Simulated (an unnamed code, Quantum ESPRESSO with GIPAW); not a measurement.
# Telling kinds of oxygen apart in amorphous Si₆P₂O₁₇

Amorphous phosphorus-doped silica of composition Si₁₂P₄O₃₄, as a cell of 50 atoms that classical molecular dynamics quenched from the melt and PBE relaxed. Each point is one O atom, with its shielding from a GIPAW calculation (PBE, Quantum ESPRESSO) and its coupling from the field gradient by the unnamed code.

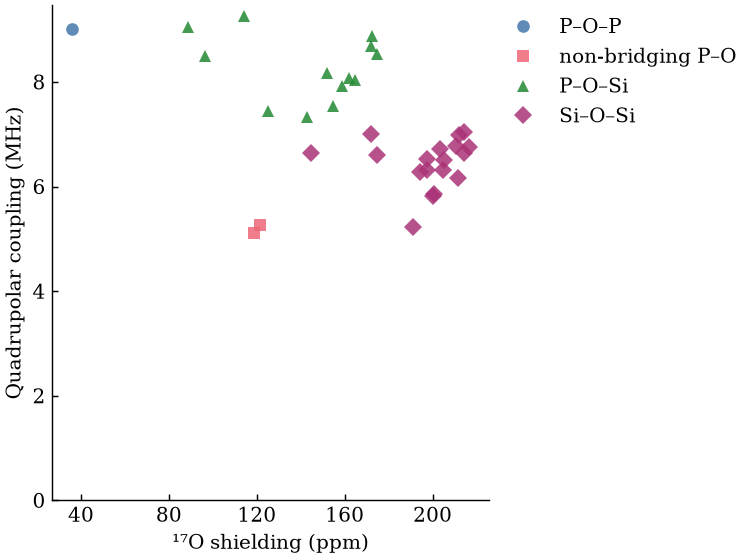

Oxygens bound to one P and not bridging average 119.9 ppm and oxygens in Si–O–Si bridges 198.0 ppm. The two don't overlap on this axis. Computed so, ¹⁷O couplings come out about 10 to 20 % above those measured in silica. The cell is small and was cooled many orders of magnitude faster than a real melt, so the shares of the kinds of atom aren't those of the real glass; how the kinds differ is what it shows.

Wall times in the study that this comes from, which may hold more runs than are used here (PBE, Si6P2O17, 50 atoms), on shared hosts:

| program | run | k-mesh | cutoff | hardware | wall time |
| --- | --- | --- | --- | --- | --- |
| unnamed code | cell relaxation | 2×2×2 | 420 eV | 8 threads of Arm Neoverse N1 | 9.3 min |
| unnamed code | SCF and fields at the nuclei | 2×2×2 | 420 eV | 8 threads of Arm Neoverse N1 | 41 s |

Each time is that of one step. Some steps read the files of earlier runs, which need not all be listed here.

[This study's Quantum ESPRESSO runs used a patched development version (8.0dev).]
